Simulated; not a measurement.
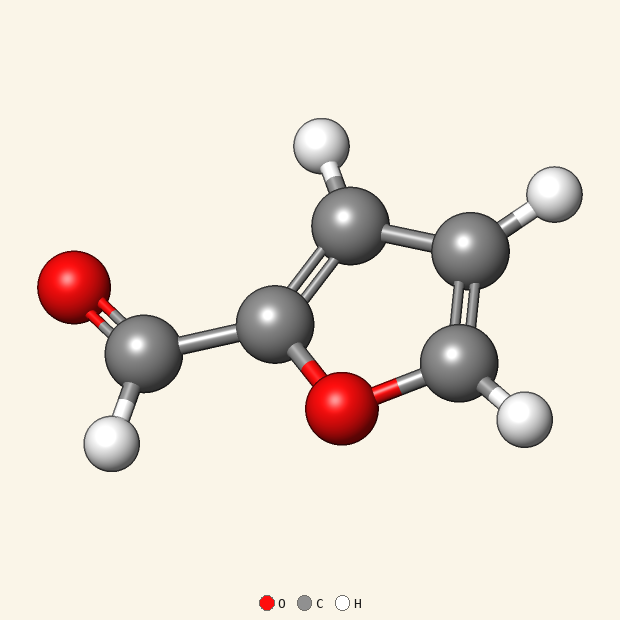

Multiple sticks mark multiple bonds (one Kekulé form).

The computed structure is the end point of a PBE0-D4/def2-TZVP optimisation.

Question: Which formula does it have?

Answer: C₅H₄O₂, 11 atoms: 5 carbon, 4 hydrogen and 2 oxygen.

Question: What is the point group of this geometry?

Answer: Cs.

Question: Does it have rings?

Answer: Independent rings (smallest set): 1 of 5 members, 1 of them aromatic.

Question: Give a SMILES string for it.

Answer: O=Cc1ccco1

More results for the same structure follow; atom numbers are the same in all pictures, views and colours differ.

Geometry

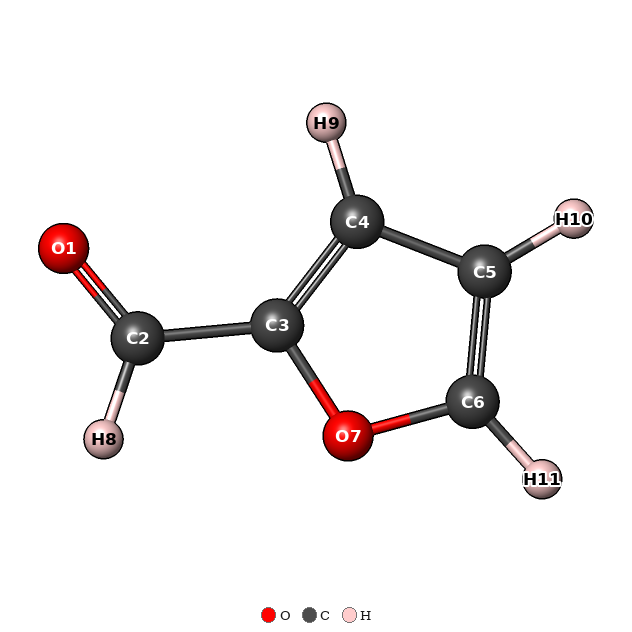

Estimate the angles O1–C2–C3, C2–C3–O7, C3–C2–H8, C3–C4–C5, C4–C3–O7, C4–C5–C6, C4–C5–H10, C5–C4–H9, C5–C6–O7, C5–C6–H11, C6–C5–H10, O7–C6–H11.

```tsv
angle	degrees
O1–C2–C3	123.8
C2–C3–O7	117.1
C3–C2–H8	114.3
C3–C4–C5	106.3
C4–C3–O7	109.8
C4–C5–C6	105.9
C4–C5–H10	127.8
C5–C4–H9	128.4
C5–C6–O7	111.0
C5–C6–H11	132.8
C6–C5–H10	126.3
O7–C6–H11	116.2
```

Thermal motion

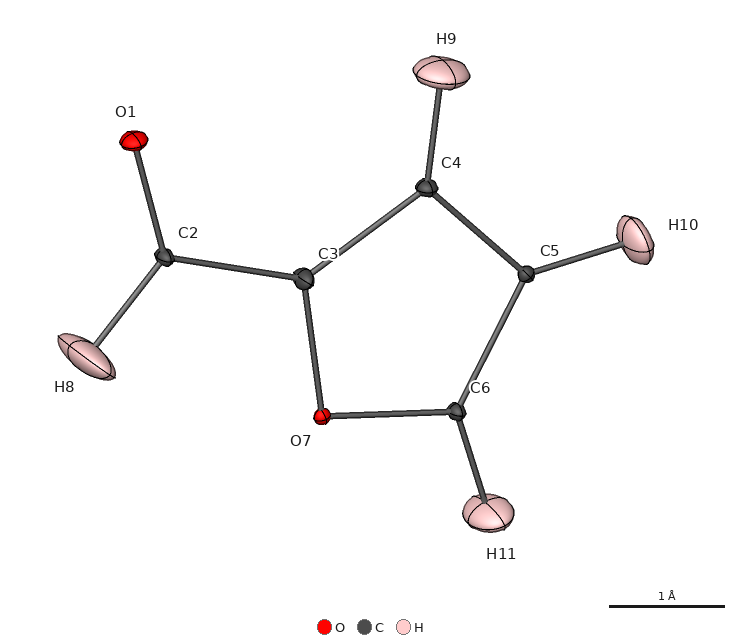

Displacement ellipsoids at the 50 % level, from the internal vibrations of the free molecule (harmonic, no overall translation or rotation; no half-axis is drawn under 0.075 Å). Vibrations computed with RKS PBE0-D4/def2-TZVP. Temperature: 400 K.

Question: Which atom moves most?

Answer: H8, with U_eq = 0.0357 Å².

Question: Does H8 move more along its bond or across it?

Answer: Across it: the root-mean-square amplitude is 0.080 Å along the bond and up to 0.285 Å across, since bending and torsion are softer than stretching.

List U_eq and the three principal root-mean-square amplitudes for each kind of atom.

| atom | U_eq (Å²) | rms amplitudes (Å) |
| --- | --- | --- |
| O1 | 0.0051 | 0.033, 0.078, 0.090 |
| C2 | 0.0030 | 0.033, 0.040, 0.079 |
| C3 | 0.0045 | 0.031, 0.059, 0.095 |
| C4 | 0.0034 | 0.034, 0.061, 0.073 |
| C5 | 0.0022 | 0.032, 0.051, 0.054 |
| C6 | 0.0026 | 0.034, 0.039, 0.072 |
| O7 | 0.0017 | 0.030, 0.045, 0.048 |
| H8 | 0.0357 | 0.080, 0.140, 0.285 |
| H9 | 0.0204 | 0.077, 0.157, 0.175 |
| H10 | 0.0188 | 0.078, 0.142, 0.173 |
| H11 | 0.0212 | 0.077, 0.132, 0.201 |

Levels of theory compared

Program: an electronic-structure code.

Compare HOMO energy (eV) at these levels: B3LYP-D4/def2-TZVPP; B97M-V/def2-TZVPP; BHLYP-D4/def2-TZVPP; CAM-B3LYP-D4/def2-TZVPP; PBE-D4/def2-TZVPP; PBE0-D4/def2-SVP; revPBE-D4/def2-TZVPP; ωB97M-V/def2-QZVPP; ωB97M-V/def2-TZVPP; ωB97X-V/def2-TZVPP.

| level | HOMO energy (eV) |
| --- | --- |
| B3LYP-D4/def2-TZVPP | −7.08 |
| B97M-V/def2-TZVPP | −6.41 |
| BHLYP-D4/def2-TZVPP | −8.08 |
| CAM-B3LYP-D4/def2-TZVPP | −8.49 |
| PBE-D4/def2-TZVPP | −5.92 |
| PBE0-D4/def2-SVP | −7.24 |
| revPBE-D4/def2-TZVPP | −5.85 |
| ωB97M-V/def2-QZVPP | −9.34 |
| ωB97M-V/def2-TZVPP | −9.31 |
| ωB97X-V/def2-TZVPP | −9.40 |

Vibrations

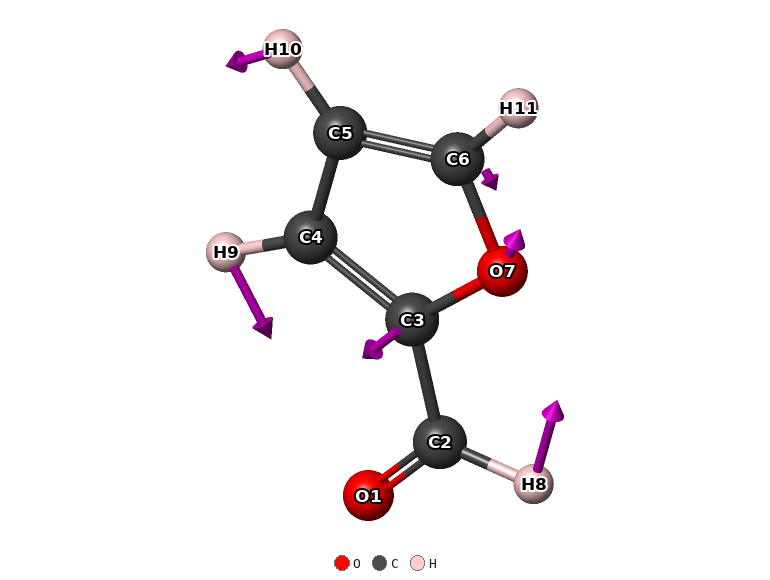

The arrows show one normal mode. Harmonic vibrations computed with RKS PBE0-D4/def2-TZVP at a stationary point of the same level.

Question: At what wavenumber does it lie?

Answer: 1256 cm⁻¹; it is mode 17 of 27 counted from the lowest.

Timing: 12 timed runs behind this (inputs of 11 atoms) needed 1.6 s to 4.2 min of wall time each (median 8.3 s), on 4 threads of Arm Neoverse V1. Of these: PBE0-D4/def2-SVP single point, 1.6 s; PBE-D4/def2-TZVPP single point, 3.5 s; CAM-B3LYP-D4/def2-TZVPP single point, 4.7 s; B97M-V/def2-TZVPP single point, 13 s; wB97M-V/def2-QZVPP single point, 27 s; PBE0-D4/def2-TZVP vibrational analysis, 4.2 min. Launch command: `dft run in.yaml --threads 4 --pin off --events-out ev --progress --plain --max-ram 10444MiB`. Each time covers all that its run computed. The hosts were shared, so the times are rough. The program was a development build.
